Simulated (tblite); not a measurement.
# Run report: BAsH6, molecular dynamics

BAsH6, computed with GFN2-xTB Langevin dynamics, gas phase (tblite 0.8.0).

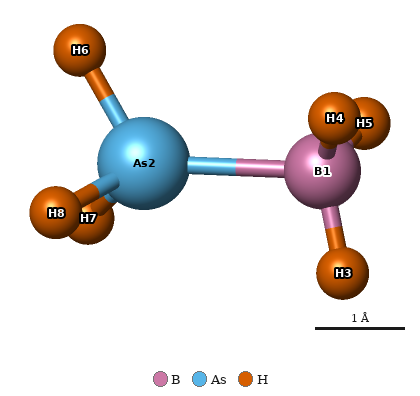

**Figure 1.** The starting structure (ball-and-stick view, seen at a tilt; atoms are numbered from 1 in the order of the input).

## Input file
```
{"job": {"kind": "md", "xc": "GFN2-xTB", "basis": "xTB", "temperature": 200, "steps": 2000, "every": 50}, "charge": 0, "multiplicity": 1}
B     -1.219393    -0.064274     0.038888
As     0.836481     0.046185    -0.033618
H     -1.558918     0.185415    -1.073723
H     -1.520295     0.759928     0.843105
H     -1.432032    -1.184658     0.379120
H      1.689407    -0.200722     1.157871
H      1.654961    -0.819769    -0.920968
H      1.558845     1.287308    -0.415241
```

The first line tells a small driver script what to run in tblite; the rest is the geometry in Å.

Run on 1 CPU thread, shared host.

Run as:
```bash
OMP_NUM_THREADS=1 python <driver script> task.json out
```

## What the program printed
```
t/fs     T/K      E/eV
    0.0   156.0   -180.67026
   25.0   174.8   -180.49805
   50.0   404.6   -180.52473
   75.0   415.8   -180.29133
  100.0   531.9   -180.25034
  125.0   354.4   -180.42498
  150.0   236.0   -180.38677
  175.0   248.4   -180.38380
  200.0   227.9   -180.26693
  225.0   366.8   -180.14927
  250.0   266.0   -180.33868
  275.0   224.9   -180.14004
  300.0   376.4   -180.48983
  325.0   249.0   -180.39582
  350.0   430.6   -180.42199
  375.0   448.0   -180.36976
  400.0   286.2   -180.18401
  425.0   277.4   -180.33316
  450.0   269.7   -180.26283
  475.0   384.4   -180.38389
  500.0   304.1   -180.09469
  525.0   443.3   -180.45588
  550.0   443.0   -180.29661
  575.0   371.8   -180.29803
  600.0   359.3   -180.19874
  625.0   254.4   -180.38939
  650.0   222.8   -180.44645
  675.0   201.6   -180.44915
  700.0   141.3   -180.45984
  725.0   241.5   -180.42469
  750.0   349.1   -180.49754
  775.0   250.4   -180.35312
  800.0   249.8   -180.47351
  825.0   173.8   -180.43164
  850.0   238.0   -180.37040
  875.0   375.3   -180.51654
  900.0   244.3   -180.30569
  925.0   226.2   -180.39430
  950.0   236.6   -180.50266
  975.0   261.9   -180.39096
 1000.0   256.1   -180.42242
```

## Trajectory as extended XYZ (Å, eV, eV/Å), 25 of the 41 frames kept, from step=0 to step=40
```
8
Properties=species:S:1:pos:R:3:forces:R:3 step=0 time_fs=0.0 energy=-180.67026 temperature=156.0
B    -1.2194   -0.0643    0.0389    0.0044   0.0001   0.0055
As    0.8365    0.0462   -0.0336   -0.0009   0.0021   0.0052
H    -1.5589    0.1854   -1.0737   -0.0024   0.0025  -0.0059
H    -1.5203    0.7599    0.8431   -0.0005   0.0006  -0.0009
H    -1.4320   -1.1847    0.3791   -0.0014  -0.0036   0.0006
H     1.6894   -0.2007    1.1579   -0.0003   0.0005  -0.0024
H     1.6550   -0.8198   -0.9210    0.0014  -0.0027  -0.0019
H     1.5588    1.2873   -0.4152   -0.0002   0.0006  -0.0001
8
Properties=species:S:1:pos:R:3:forces:R:3 step=2 time_fs=50.0 energy=-180.52473 temperature=404.6
B    -1.2056    0.0144    0.1230   -0.2644  -1.5252  -0.4084
As    0.8342    0.0287   -0.0479    0.6092  -0.4582  -0.4477
H    -1.5986   -0.2216   -0.9859    0.0670   0.3277   0.1038
H    -1.3447    1.0608    0.5558   -0.3382   1.1647   0.3128
H    -1.5460   -0.8702    0.8656    0.3632   0.1834  -0.0708
H     1.6961    0.2902    1.1032    0.1808  -0.2052   0.5101
H     1.8568   -0.8790   -0.7507   -0.4328   0.1230   0.3719
H     1.4741    1.1857   -0.6836   -0.1847   0.3898  -0.3717
8
Properties=species:S:1:pos:R:3:forces:R:3 step=3 time_fs=75.0 energy=-180.29133 temperature=415.8
B    -1.3190    0.0677    0.2502   -0.3878  -0.7552   0.2714
As    0.8597    0.0145   -0.0812   -1.2114   1.3321   1.0531
H    -1.9162   -0.3216   -0.7398    0.5787   0.5238   0.4150
H    -1.3700    1.2564    0.5455   -0.0100  -0.7904  -0.1777
H    -1.5031   -0.7737    1.1627    0.3901   0.9396  -0.6449
H     1.3856    0.4253    1.3283   -0.0739  -0.3328  -0.9166
H     1.9327   -0.9268   -0.3966    0.5355   0.0492  -0.1731
H     1.3147    1.3650   -0.6907    0.1787  -0.9663   0.1728
8
Properties=species:S:1:pos:R:3:forces:R:3 step=5 time_fs=125.0 energy=-180.42498 temperature=354.4
B    -1.2358    0.0792    0.5541    1.1231  -0.5333   1.1165
As    0.8329    0.0221   -0.1227    0.6883  -0.7667   0.6925
H    -1.8468   -0.1105   -0.4158   -0.2701  -0.3068  -0.1320
H    -1.2168    1.1898    0.9586   -0.1505   0.1122   0.0662
H    -1.0884   -0.7742    1.4760   -0.5045   0.6954  -1.0258
H     1.9714    0.2847    0.9152   -0.6925  -0.1521  -0.5796
H     1.6361   -1.1163   -0.7623   -0.4158   0.0858   0.4054
H     1.4685    0.8657   -1.0999    0.2221   0.8654  -0.5431
8
Properties=species:S:1:pos:R:3:forces:R:3 step=7 time_fs=175.0 energy=-180.38380 temperature=248.4
B    -1.1319    0.0564    0.5669    0.5993   1.7512  -0.9514
As    0.8277    0.0267   -0.1137    0.3840  -0.2520   1.1015
H    -1.6453    0.1260   -0.4812   -0.2385  -0.0714  -0.5679
H    -1.2342    1.0182    1.1966   -0.0935   0.8971   0.3843
H    -1.3068   -0.8384    1.1693   -0.3570  -2.4491   1.3482
H     2.3063    0.1785    0.3607   -0.7435  -0.1969  -0.1193
H     1.0442   -1.2180   -0.8515    0.2832  -0.1305  -0.3431
H     1.0326    0.9356   -1.1989    0.1661   0.4515  -0.8523
8
Properties=species:S:1:pos:R:3:forces:R:3 step=8 time_fs=200.0 energy=-180.26693 temperature=227.9
B    -1.3261    0.1499    0.6071   -0.4315   0.1155  -1.2161
As    0.8600    0.0034   -0.1210   -1.7474   0.7719  -1.3265
H    -1.9317    0.2584   -0.5201    0.9087   0.1634   1.3829
H    -1.3174    0.9966    1.4307    0.1713   0.3344  -0.4750
H    -1.5175   -0.8718    1.1081    0.0513  -0.7893   0.1125
H     2.0999    0.1790    0.5313    1.3329  -0.0691   0.7105
H     1.3661   -0.8947   -1.2332   -0.0303   0.2082   0.3873
H     1.1724    1.2776   -0.9798   -0.2550  -0.7349   0.4245
8
Properties=species:S:1:pos:R:3:forces:R:3 step=10 time_fs=250.0 energy=-180.33868 temperature=266.0
B    -1.2448    0.0803    0.5572    1.1647  -1.1563   0.4058
As    0.8371    0.0300   -0.1255   -0.4683   1.0294  -0.4453
H    -1.8039    0.2603   -0.4389   -0.5198   0.3509  -0.2608
H    -1.1122    0.9620    1.3867   -0.3989  -0.7391  -0.3414
H    -1.2177   -1.1859    0.8443   -0.1571   1.5688   0.0749
H     1.6314   -0.5638    0.8922    0.6964  -0.3490   0.9672
H     1.4042   -0.9003   -1.0989    0.1079  -0.1688  -0.4541
H     1.8739    1.1481   -0.3980   -0.4249  -0.5360   0.0537
8
Properties=species:S:1:pos:R:3:forces:R:3 step=12 time_fs=300.0 energy=-180.48983 temperature=376.4
B    -1.1616   -0.0878    0.5392    0.1422   0.6443  -0.6820
As    0.8315    0.0523   -0.1098   -0.6563   1.2740  -0.5825
H    -1.7766    0.4270   -0.3204   -0.0543   0.1515  -0.5555
H    -1.3074    0.5266    1.5032    0.1986   0.0944   0.8853
H    -1.2802   -1.2314    0.5258   -0.0869  -0.9683   0.2984
H     1.9276   -0.6352    0.5031    0.8222  -0.2681   0.4895
H     1.0828   -0.6027   -1.3987   -0.0485  -0.1502  -0.2769
H     1.6121    1.3358   -0.5735   -0.3169  -0.7774   0.4237
8
Properties=species:S:1:pos:R:3:forces:R:3 step=13 time_fs=325.0 energy=-180.39582 temperature=249.0
B    -1.1804   -0.1237    0.5392   -0.4461   0.4864  -0.9565
As    0.8382    0.0608   -0.1105   -0.5026  -1.5639   0.0575
H    -1.8676    0.3884   -0.3313    0.6826   0.1123   0.1681
H    -1.3101    0.4031    1.5631    0.2196   0.2762   0.5494
H    -1.4134   -1.2536    0.5291    0.1505  -0.9333   0.1779
H     2.0598   -0.8005    0.3740   -0.5530   0.9315  -0.0063
H     1.1111   -0.5121   -1.4759   -0.2120   0.3347   0.0780
H     1.3898    1.3725   -0.3730    0.6610   0.3561  -0.0680
8
Properties=species:S:1:pos:R:3:forces:R:3 step=15 time_fs=375.0 energy=-180.36976 temperature=448.0
B    -1.1416   -0.0538    0.5531    0.7305  -0.6656   0.6605
As    0.8191    0.0431   -0.1252    0.1595   0.3520  -0.6205
H    -1.6275    0.5480   -0.3236   -0.7762   0.2333   0.1556
H    -0.8768    0.4409    1.6512   -0.6106   0.0360  -0.6502
H    -1.3979   -1.2540    0.6479    0.1756   0.8043  -0.2157
H     1.7841   -0.1108    0.9263    0.7336  -0.7169   0.5308
H     1.4955   -0.6949   -1.2493    0.1334  -0.0015   0.3402
H     1.5834    1.3082   -0.4405   -0.5457  -0.0418  -0.2006
8
Properties=species:S:1:pos:R:3:forces:R:3 step=17 time_fs=425.0 energy=-180.33316 temperature=277.4
B    -1.2123    0.0026    0.3932   -0.2996   1.2855   1.0207
As    0.8355    0.0367   -0.0946    0.4388   0.4107  -1.1238
H    -1.7416    0.5288   -0.5100   -0.1020  -0.3352  -0.5446
H    -1.4564    0.7023    1.3750    0.7994  -0.1514  -0.4018
H    -1.4127   -1.0854    0.7191   -0.0854  -0.8965  -0.3725
H     1.8754   -0.6166    0.6395    0.5154  -0.6263   0.9888
H     1.4536   -0.6845   -1.3471   -0.6862   0.5037   0.5030
H     1.8162    1.2065   -0.2724   -0.5805  -0.1906  -0.0696
8
Properties=species:S:1:pos:R:3:forces:R:3 step=18 time_fs=450.0 energy=-180.26283 temperature=269.7
B    -1.1235    0.0891    0.3523   -0.7442   1.8798   0.3872
As    0.8212    0.0181   -0.0881    1.3366  -0.1560   1.5435
H    -1.6926    0.5306   -0.6257    0.3749  -0.5432   0.0701
H    -1.2298    1.0017    1.1966    0.2301  -0.7746  -0.2482
H    -1.4058   -0.9597    0.7575   -0.2364  -0.5322   0.0442
H     1.9618   -0.7625    0.8067   -1.1279   0.4261  -0.8848
H     1.2835   -0.3998   -1.3611    0.3258  -0.9399  -1.1255
H     1.8102    1.1051   -0.2184   -0.1589   0.6401   0.2135
8
Properties=species:S:1:pos:R:3:forces:R:3 step=20 time_fs=500.0 energy=-180.09469 temperature=304.1
B    -1.2364    0.2648    0.5040    0.6235  -0.4002  -1.2186
As    0.8320   -0.0114   -0.1227    0.4662  -1.9383   0.7651
H    -1.6700    0.8648   -0.4817    0.0628  -0.5366   0.8548
H    -0.7030    0.9729    1.3099   -0.8453  -0.1589   0.4509
H    -1.5279   -0.9206    0.6611   -0.1429   1.1809   0.2190
H     1.6815   -0.6830    1.0858   -0.8150   0.9052  -0.6476
H     1.8794   -0.7048   -0.9335   -0.0886   0.0565  -0.5736
H     1.5079    1.2389   -0.1346    0.7394   0.8915   0.1500
8
Properties=species:S:1:pos:R:3:forces:R:3 step=22 time_fs=550.0 energy=-180.29661 temperature=443.0
B    -1.1836    0.3691    0.4366   -0.9304   0.5618   0.8127
As    0.8454   -0.0195   -0.0954   -1.9138   0.3865  -0.7304
H    -1.7661    0.7209   -0.5332    0.4551   0.0806  -0.3400
H    -1.4067    1.1175    1.3667    0.8232   0.0704  -0.5096
H    -1.6119   -0.6577    0.8007    0.2976  -0.8115  -0.0592
H     2.1049   -0.1428    0.5240    1.2305  -0.3588   0.9396
H     0.8106   -1.3568   -0.7252    0.2392  -0.0663   0.0211
H     1.5094    0.5918   -1.2771   -0.2014   0.1374  -0.1341
8
Properties=species:S:1:pos:R:3:forces:R:3 step=23 time_fs=575.0 energy=-180.29803 temperature=371.8
B    -1.1947    0.3986    0.3912    0.5323   0.8184   0.5773
As    0.8305   -0.0209   -0.0927    2.2016  -0.7097   0.1441
H    -1.5491    0.5726   -0.7140   -0.3953  -0.0277  -0.0867
H    -1.1294    1.3460    1.1313   -0.0630  -0.0355  -0.5041
H    -1.4694   -0.5472    1.0091   -0.2235  -0.6048  -0.0821
H     2.2217   -0.1704    0.7836   -1.2600   0.1547  -0.4491
H     1.0250   -1.4402   -0.5274   -0.3273  -0.1251   0.2664
H     1.7590    0.2408   -1.2712   -0.4649   0.5297   0.1343
8
Properties=species:S:1:pos:R:3:forces:R:3 step=25 time_fs=625.0 energy=-180.38939 temperature=254.4
B    -1.0950    0.6441    0.3495   -0.0001  -0.8819   0.6963
As    0.8163   -0.0820   -0.0951   -0.0276   0.8332   0.6466
H    -1.7951    0.5004   -0.6327    0.3169   0.1186   0.7136
H    -0.6537    1.7172    0.6082   -0.3205   0.3634  -0.0967
H    -1.3619    0.0270    1.4285   -0.0137   0.4729  -1.2519
H     1.6971    0.1393    1.1666   -0.3067  -0.2746  -0.9287
H     1.3999   -1.3575   -0.5688    0.3495   0.0146  -0.0450
H     1.5638    0.9182   -0.9642    0.0022  -0.6462   0.2658
8
Properties=species:S:1:pos:R:3:forces:R:3 step=27 time_fs=675.0 energy=-180.44915 temperature=201.6
B    -1.0875    0.7355    0.3474    0.5182   1.4143  -2.3750
As    0.8216   -0.0847   -0.0738    0.2152  -0.0988  -0.6119
H    -1.6465    0.3675   -0.6845    0.4432   0.2896   0.2112
H    -0.9187    1.9578    0.3879   -0.0659  -0.9668   0.1642
H    -1.5266    0.1736    1.1893   -0.6354  -0.8512   2.0344
H     2.1499   -0.3333    0.6118   -0.2693   0.1649  -0.0852
H     0.8323   -1.4546   -0.6955   -0.0655   0.1828   0.1794
H     1.4596    0.4993   -1.3274   -0.1405  -0.1349   0.4829
8
Properties=species:S:1:pos:R:3:forces:R:3 step=28 time_fs=700.0 energy=-180.45984 temperature=141.3
B    -1.0757    0.7713    0.3590    0.4873   1.0534  -1.1190
As    0.8225   -0.0939   -0.0801   -1.8434   0.2931  -0.7684
H    -1.6644    0.5967   -0.6928    0.2555  -0.1680   0.4921
H    -0.8977    1.9580    0.5707    0.1664  -0.5690  -0.0930
H    -1.3899    0.1886    1.2832   -0.6299  -0.6392   0.9015
H     2.0452   -0.1105    0.6720    0.8660  -0.1918   0.1056
H     0.7536   -1.5080   -0.5733    0.2449   0.1402   0.3477
H     1.2748    0.3534   -1.4180    0.4533   0.0812   0.1333
8
Properties=species:S:1:pos:R:3:forces:R:3 step=30 time_fs=750.0 energy=-180.49754 temperature=349.1
B    -0.9374    0.9086    0.3267   -0.6544  -0.0183   0.1680
As    0.7900   -0.1213   -0.0891   -0.0097   1.7610   0.1589
H    -1.6020    0.9658   -0.7102    0.3893  -0.3069   0.7545
H    -0.5546    1.9939    0.6535    0.1001  -0.0852  -0.0546
H    -1.4173    0.2944    1.2995    0.2587   0.3189  -0.8876
H     1.8683   -0.0113    0.9152   -0.0288  -0.0122   0.2813
H     0.9249   -1.5259   -0.1873    0.2308  -1.2570  -0.4008
H     1.7620    0.3559   -1.1371   -0.2860  -0.4003  -0.0197
8
Properties=species:S:1:pos:R:3:forces:R:3 step=32 time_fs=800.0 energy=-180.47351 temperature=249.8
B    -0.9760    1.0930    0.1382    0.2039   0.2091   0.6514
As    0.8009   -0.1442   -0.0619   -0.9445   1.1706   0.0880
H    -1.5750    1.0463   -0.8883    0.2300   0.1073   0.1907
H    -0.4289    2.1336    0.4678   -0.4015  -0.3562  -0.3868
H    -1.5286    0.5790    1.1099    0.4676   0.0259  -0.6794
H     1.3387   -0.2592    1.2959    0.3210  -0.2577   0.0876
H     0.6055   -1.5379   -0.3076   -0.1468  -1.1163   0.0635
H     2.0836   -0.1728   -0.7826    0.2704   0.2173  -0.0151
8
Properties=species:S:1:pos:R:3:forces:R:3 step=33 time_fs=825.0 energy=-180.43164 temperature=173.8
B    -0.8270    1.1208    0.0261    0.6864   0.5068   0.6354
As    0.7745   -0.1507   -0.0431   -0.0361   0.0621   0.9426
H    -1.3308    1.0167   -1.0132   -0.1201   0.5613  -0.7014
H    -0.3519    2.1644    0.5088   -0.3988  -0.6270  -0.7626
H    -1.4863    0.5607    0.8065   -0.3822  -0.3561   0.6727
H     1.4544   -0.2287    1.3233   -0.3748  -0.2850  -0.4271
H     0.5561   -1.6288   -0.2773    0.4797   0.3982   0.0793
H     2.0991    0.0876   -0.6361    0.1458  -0.2603  -0.4389
8
Properties=species:S:1:pos:R:3:forces:R:3 step=35 time_fs=875.0 energy=-180.51654 temperature=375.3
B    -0.8173    1.2736    0.0525   -0.0962  -0.1872  -1.4046
As    0.7676   -0.1845   -0.0360   -0.0929   0.6729   0.3899
H    -0.9708    1.4395   -1.1940    0.0525  -0.1360   1.1256
H    -0.3798    2.2220    0.6027    0.2619  -0.1466   0.0524
H    -1.7235    0.7333    0.5757   -0.0742  -0.0403   0.0357
H     1.5635   -0.4438    1.2356   -0.0758  -0.0849  -0.5222
H     0.8701   -1.5654   -0.6009    0.0399   0.1748   0.1236
H     1.9098    0.3753   -0.8241   -0.0152  -0.2528   0.1996
8
Properties=species:S:1:pos:R:3:forces:R:3 step=37 time_fs=925.0 energy=-180.39430 temperature=226.2
B    -0.7466    1.2954    0.3244    0.2048   0.7546  -0.3762
As    0.7494   -0.1842   -0.0920    1.1187   0.3501   0.3790
H    -1.0355    1.8973   -0.7256   -0.0605  -1.0676   0.7662
H    -0.1389    2.0929    1.0092   -0.0583  -0.6173  -0.0358
H    -1.4745    0.5419    0.9128   -0.1852   0.5271  -0.3097
H     1.5951   -0.4795    1.1356   -0.5576  -0.0361  -0.0874
H     0.8335   -1.5991   -0.5280   -0.2379  -0.0865  -0.0336
H     2.0835    0.0916   -0.7308   -0.2240   0.1757  -0.3024
8
Properties=species:S:1:pos:R:3:forces:R:3 step=38 time_fs=950.0 energy=-180.50266 temperature=236.6
B    -0.5985    1.3297    0.3791    0.5247   0.2919  -0.5180
As    0.7266   -0.1913   -0.0922    0.2961  -0.2147  -0.4184
H    -0.8983    1.6894   -0.7280   -0.7234  -0.2876   0.2737
H     0.2047    2.1443    0.7102    0.2067  -0.0084   0.4926
H    -1.3196    0.9346    1.2373   -0.1139   0.0868  -0.4455
H     1.4593   -0.8041    1.0311    0.2177  -0.1071   0.0514
H     0.5962   -1.5131   -0.8500   -0.0293   0.4257   0.2570
H     1.9671    0.2195   -0.8666   -0.3785  -0.1867   0.3073
8
Properties=species:S:1:pos:R:3:forces:R:3 step=40 time_fs=1000.0 energy=-180.42242 temperature=256.1
B    -0.3141    1.5783    0.5200    1.7701   0.5653  -0.5621
As    0.6844   -0.2270   -0.1092    0.0268  -0.5159  -0.4038
H    -0.7679    1.8915   -0.5216    0.2279   0.3121  -0.3463
H     0.7112    2.2264    0.9198   -1.2989  -0.6505  -0.3088
H    -1.1620    1.2846    1.2148   -0.5127  -0.3755   1.0906
H     1.1442   -1.4374    0.6218   -0.0617   0.0154   0.3955
H     0.1527   -1.1708   -1.1940    0.1560   0.4922   0.2268
H     2.0547   -0.1433   -0.7194   -0.3074   0.1569  -0.0919
```

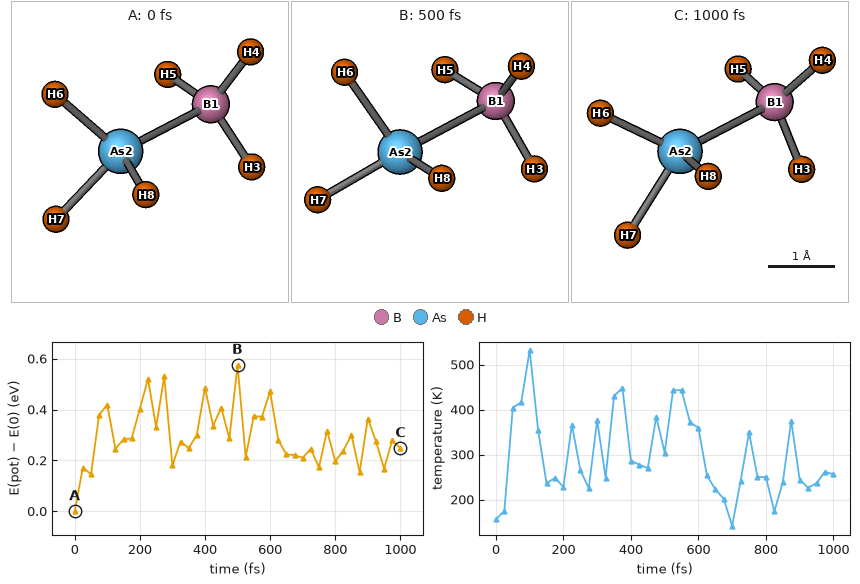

**Figure 2.** Frames of the molecular dynamics (ball-and-stick, seen at a tilt) above the curves, on which the letters mark them. The trajectory kept here has 41 frames over 1000 fs. The temperature starts at 156 K, ranges from 141 to 532 K and averages 278 K over the second half. The potential energy ends 0.248 eV above its first value. After an unweighted best fit of the last frame on the first, the root-mean-square displacement is 0.24 Å.

## Results in brief

```csv
quantity,value
outcome,finished
mean temperature over the second half,278 K
trajectory,"41 frames kept, 1000 fs"
wall time,23 s (CPU time 14 s; the host was busy)
peak memory,0.18 GiB
```
